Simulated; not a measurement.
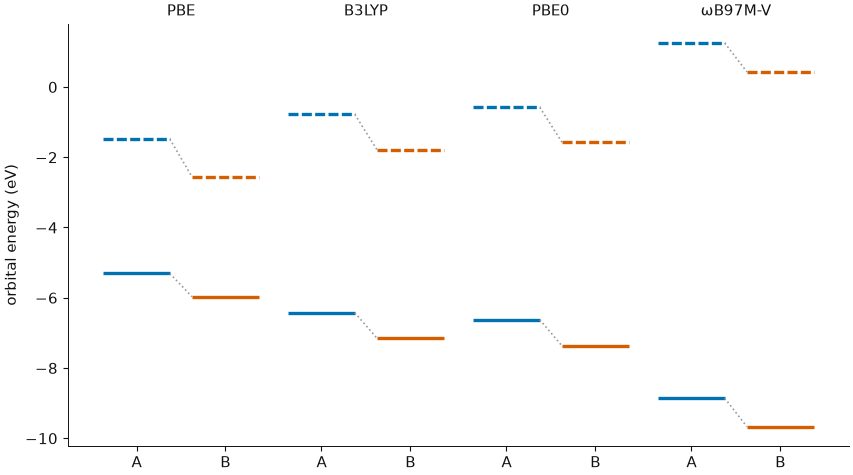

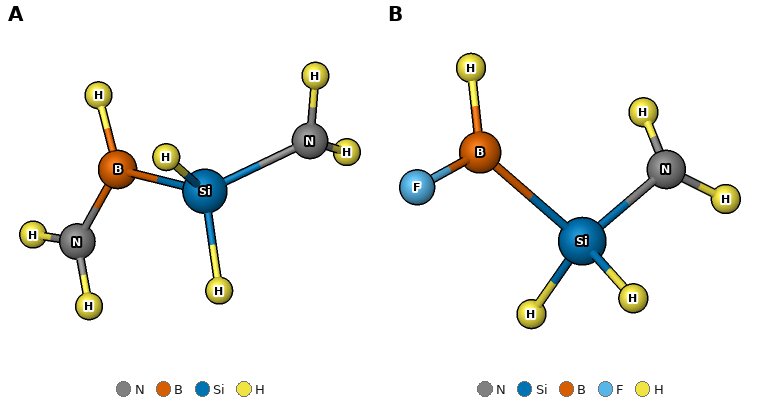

One change: A, BSiN₂H₇ (SMILES NB[SiH2]N), becomes B, BSiNH₅F (SMILES N[SiH2]BF). NH₂ on B is replaced by F. HOMO (solid) and LUMO (dashed) computed in def2-TZVPP at PBE0-D4/def2-TZVP geometries, both minima by their frequencies, gas phase. Empty levels above zero depend strongly on the basis.

> What does the change do to HOMO and LUMO?

PBE: the HOMO falls by 0.66 eV, the LUMO falls by 1.08 eV, and the separation goes from 3.83 to 3.41 eV. B3LYP: the HOMO falls by 0.73 eV, the LUMO falls by 1.01 eV, and the separation goes from 5.65 to 5.37 eV. PBE0: the HOMO falls by 0.74 eV, the LUMO falls by 0.99 eV, and the separation goes from 6.05 to 5.80 eV. ωB97M-V: the HOMO falls by 0.81 eV, the LUMO falls by 0.82 eV, and the separation goes from 10.11 to 10.10 eV.

> Do the functionals agree on the effect?

They agree on the direction for both levels; the HOMO shift lies between −0.81 and −0.66 eV and the LUMO shift between −1.08 and −0.82 eV, while the separations themselves differ by up to 6.7 eV between functionals.

Known limits of this run: one conformer of each flexible molecule.
